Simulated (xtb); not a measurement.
**Energy and gradient calculation of C2H4CuN (charge +1)**

C2H4CuN (Cu(CNMe)H), charge +1, multiplicity 2, computed with GFN2-xTB (xtb 6.7.1).

The geometry is that of the parent species in another charge or spin state. The geometry comes from this level: GFN2-xTB.

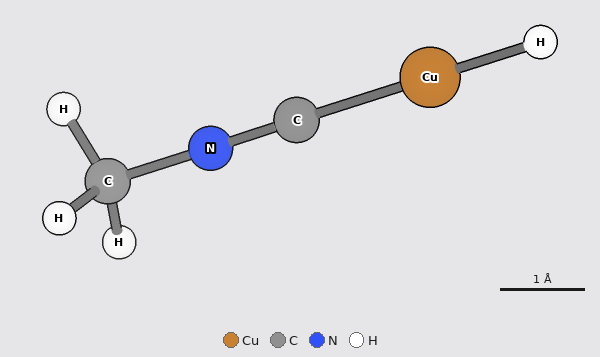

Fig. 1: The structure as given in the input (ball-and-stick view, seen at a tilt). Sticks mark near contacts. Bond lengths as drawn: Cu–H 1.49 Å, C–Cu 1.80 Å, C–H 1.09 Å and C–N 1.17 to 1.39 Å.

**The input (struc.xyz)**
```
8
C2H4CuN
Cu    -0.008910     0.011370    -2.724740
C     -0.007250     0.006800    -0.923020
N      0.003490    -0.005620     0.244040
C      0.005030    -0.007430     1.631990
H      0.288270     0.981770     1.997320
H      0.721490    -0.747400     1.994290
H     -0.992760    -0.258300     1.997070
H     -0.009360     0.018800    -4.216950
```

**File xcontrol**
```
$chrg 1
$spin 1
$end
```

Run as:
```bash
xtb struc.xyz -I xcontrol --gfn 2 --grad > run.log 2> xtb.err
```

**The program's output**
```
* xtb version 6.7.1
   ID    Z sym.   atoms
    1   29 Cu     1
    2    6 C      2, 4
    3    7 N      3
    4    1 H      5-8

           -------------------------------------------------
          |                Calculation Setup                |
           -------------------------------------------------

          program call               : xtb struc.xyz -I xcontrol --gfn 2 --grad
          coordinate file            : struc.xyz
          omp threads                :                     1

           -------------------------------------------------
          |                 G F N 2 - x T B                 |
           -------------------------------------------------

      * Hamiltonian:
        H0-scaling (s, p, d)           1.850000    2.230000    2.230000
        zeta-weighting                 0.500000
      * Dispersion:
        s8                             2.700000
        a1                             0.520000
        a2                             5.000000
        s9                             5.000000
      * Repulsion:
        kExp                           1.500000    1.000000
        rExp                           1.000000
      * Coulomb:
        alpha                          2.000000
        third order                    shell-resolved
        anisotropic                    true
        a3                             3.000000
        a5                             4.000000
        cn-shift                       1.200000
        cn-exp                         4.000000
        max-rad                        5.000000

          ...................................................
          :                      SETUP                      :
          :.................................................:
          :  # basis functions                  26          :
          :  # atomic orbitals                  25          :
          :  # shells                           13          :
          :  # electrons                        27          :
          :  max. iterations                   250          :
          :  Hamiltonian                  GFN2-xTB          :
          :  restarted?                      false          :
          :  GBSA solvation                  false          :
          :  PC potential                    false          :
          :  electronic temp.          300.0000000     K    :
          :  accuracy                    1.0000000          :
          :  -> integral cutoff          0.2500000E+02      :
          :  -> integral neglect         0.1000000E-07      :
          :  -> SCF convergence          0.1000000E-05 Eh   :
          :  -> wf. convergence          0.1000000E-03 e    :
          :  Broyden damping             0.4000000          :
          :  net charge                          1          :
          :  unpaired electrons                  1          :
          ...................................................

 iter      E             dE          RMSdq      gap      omega  full diag
   1    -12.6805540 -0.126806E+02  0.108E+01    6.09       0.0  T
   2    -12.7099850 -0.294309E-01  0.608E+00    4.69       1.0  T
   3    -12.7278316 -0.178467E-01  0.739E+00    3.62       1.0  T
   4    -12.7866423 -0.588106E-01  0.540E+00    3.93       1.0  T
   5    -12.7862487  0.393543E-03  0.405E+00    3.97       1.0  T
   6    -12.7854739  0.774824E-03  0.414E+00    3.97       1.0  T
   7    -12.8034487 -0.179748E-01  0.240E+00    4.08       1.0  T
   8    -12.8101013 -0.665259E-02  0.463E-01    4.18       1.0  T
   9    -12.8106105 -0.509199E-03  0.351E-01    4.15       1.0  T
  10    -12.8105608  0.497039E-04  0.233E-01    4.15       1.0  T
  11    -12.8105087  0.520449E-04  0.280E-01    4.12       1.0  T
  12    -12.8105969 -0.882328E-04  0.444E-02    4.14       1.0  T
  13    -12.8105978 -0.882052E-06  0.132E-02    4.14       2.7  T
  14    -12.8105980 -0.140457E-06  0.397E-03    4.14       8.9  T
  15    -12.8105980 -0.158545E-08  0.189E-03    4.14      18.7  T
  16    -12.8105980 -0.235534E-09  0.197E-03    4.14      18.0  T
  17    -12.8105980  0.329786E-09  0.970E-04    4.14      36.4  T
  18    -12.8105980 -0.565821E-09  0.275E-04    4.14     128.7  T

   *** convergence criteria satisfied after 18 iterations ***

         #    Occupation            Energy/Eh            Energy/eV
      -------------------------------------------------------------
         1        2.0000           -0.9266878             -25.2165
       ...           ...                  ...                  ...
         8        2.0000           -0.6910697             -18.8050
         9        2.0000           -0.6827546             -18.5787
        10        2.0000           -0.6713500             -18.2684
        11        2.0000           -0.6713253             -18.2677
        12        1.8146           -0.6393265             -17.3970
        13        1.8146           -0.6393265             -17.3970
        14        1.3708           -0.6374182             -17.3450 (HOMO)
        15                         -0.4853676             -13.2075 (LUMO)
        16                         -0.4853615             -13.2074
        17                         -0.2501062              -6.8057
        18                         -0.2501040              -6.8057
        19                         -0.1797029              -4.8900
       ...                                ...                  ...
        25                          0.8767361              23.8572
      -------------------------------------------------------------
                  HL-Gap            0.1520507 Eh            4.1375 eV
             Fermi-level           -0.5996567 Eh          -16.3175 eV

 SCC (total)                   0 d,  0 h,  0 min,  0.011 sec
 SCC setup                      ...        0 min,  0.000 sec (  0.999%)
 Dispersion                     ...        0 min,  0.000 sec (  0.510%)
 classical contributions        ...        0 min,  0.000 sec (  0.171%)
 integral evaluation            ...        0 min,  0.001 sec ( 12.347%)
 iterations                     ...        0 min,  0.007 sec ( 63.535%)
 molecular gradient             ...        0 min,  0.002 sec ( 20.681%)
 printout                       ...        0 min,  0.000 sec (  1.586%)

         :::::::::::::::::::::::::::::::::::::::::::::::::::::
         ::                     SUMMARY                     ::
         :::::::::::::::::::::::::::::::::::::::::::::::::::::
         :: total energy             -12.640806103122 Eh    ::
         :: gradient norm              0.084549287002 Eh/a0 ::
         :: HOMO-LUMO gap              4.137509027883 eV    ::
         ::.................................................::
         :: SCC energy               -12.810602987820 Eh    ::
         :: -> isotropic ES            0.138812599996 Eh    ::
         :: -> anisotropic ES         -0.016913811335 Eh    ::
         :: -> anisotropic XC         -0.057402214824 Eh    ::
         :: -> dispersion             -0.002847045947 Eh    ::
         :: repulsion energy           0.169796884698 Eh    ::
         :: add. restraining           0.000000000000 Eh    ::
         :: total charge               1.000000000158 e     ::
         :::::::::::::::::::::::::::::::::::::::::::::::::::::

           -------------------------------------------------
          |                Property Printout                |
           -------------------------------------------------

    * Orbital Energies and Occupations

         #    Occupation            Energy/Eh            Energy/eV
      -------------------------------------------------------------
         1        2.0000           -0.9266878             -25.2165
         2        2.0000           -0.8715068             -23.7149
         3        2.0000           -0.7987807             -21.7359
         4        2.0000           -0.7775114             -21.1572
         5        2.0000           -0.7774927             -21.1567
         6        2.0000           -0.7543949             -20.5281
         7        2.0000           -0.6910849             -18.8054
         8        2.0000           -0.6910697             -18.8050
         9        2.0000           -0.6827546             -18.5787
        10        2.0000           -0.6713500             -18.2684
        11        2.0000           -0.6713253             -18.2677
        12        1.8146           -0.6393265             -17.3970
        13        1.8146           -0.6393265             -17.3970
        14        1.3708           -0.6374182             -17.3450 (HOMO)
        15                         -0.4853676             -13.2075 (LUMO)
        16                         -0.4853615             -13.2074
        17                         -0.2501062              -6.8057
        18                         -0.2501040              -6.8057
        19                         -0.1797029              -4.8900
        20                         -0.0449249              -1.2225
        21                          0.0195662               0.5324
        22                          0.0198691               0.5407
        23                          0.1967646               5.3542
        24                          0.3886016              10.5744
        25                          0.8767361              23.8572
      -------------------------------------------------------------
                  HL-Gap            0.1520507 Eh            4.1375 eV
             Fermi-level           -0.5996567 Eh          -16.3175 eV

     #   Z          covCN         q      C6AA      α(0)
     1  29 Cu       1.777     0.368   143.481    27.275
     2   6 C        1.794     0.062    29.623     8.796
     3   7 N        1.821     0.162    19.118     6.479
     4   6 C        3.684    -0.082    22.288     6.760
     5   1 H        0.924     0.161     1.320     1.797
     6   1 H        0.924     0.161     1.320     1.797
     7   1 H        0.924     0.161     1.320     1.797
     8   1 H        0.894     0.008     2.935     2.681

 Mol. C6AA /au·bohr⁶  :        976.561351
 Mol. C8AA /au·bohr⁸  :      39494.380915
 Mol. α(0) /au        :         57.381120

Wiberg/Mayer (AO) data.
largest (>0.10) Wiberg bond orders for each atom

 ---------------------------------------------------------------------------
     #   Z sym  total        # sym  WBO       # sym  WBO       # sym  WBO
 ---------------------------------------------------------------------------
     1  29 Cu   1.951 --     2 C    0.952     8 H    0.897
     2   6 C    3.840 --     3 N    2.630     1 Cu   0.952
     3   7 N    3.778 --     2 C    2.630     4 C    1.065
     4   6 C    3.913 --     3 N    1.065     6 H    0.914     7 H    0.914
                             5 H    0.914
     5   1 H    0.974 --     4 C    0.914
     6   1 H    0.974 --     4 C    0.914
     7   1 H    0.974 --     4 C    0.914
     8   1 H    0.922 --     1 Cu   0.897
 ---------------------------------------------------------------------------

Topologies differ in total number of bonds
Writing topology from bond orders to xtbtopo.mol

molecular dipole:
                 x           y           z       tot (Debye)
 q only:       -0.002       0.001      -0.421
   full:       -0.002      -0.001      -0.245       0.623
molecular quadrupole (traceless):
                xx          xy          yy          xz          yz          zz
 q only:       -7.817      -0.000      -7.817       0.076      -0.102      15.634
  q+dip:       -7.594       0.000      -7.594       0.080      -0.096      15.188
   full:       -5.022       0.000      -5.023       0.062      -0.056      10.045

           -------------------------------------------------
          | TOTAL ENERGY              -12.640806103122 Eh   |
          | GRADIENT NORM               0.084549287002 Eh/α |
          | HOMO-LUMO GAP               4.137509027883 eV   |
           -------------------------------------------------

------------------------------------------------------------------------
------------------------------------------------------------------------
 total:
 *  cpu-time:     0 d,  0 h,  0 min,  0.028 sec
 * ratio c/w:     1.000 speedup
 SCF:
 *  cpu-time:     0 d,  0 h,  0 min,  0.011 sec
 * ratio c/w:     1.000 speedup
```

**Standard error**
```
normal termination of xtb
```

**Summary**

| quantity | value |
| --- | --- |
| outcome | converged |
| electrons treated | 27 |
| total energy | −12.640806 hartree |
| dispersion energy | −0.002847 hartree |
| basis functions | 26 |
| largest force | 3.790 eV/Å |
| hardware | 1 thread of Intel Xeon @ 2.50GHz (Skylake/Cascade Lake), 192 GiB of memory available, shared host |
| peak memory | 0.071 GiB |
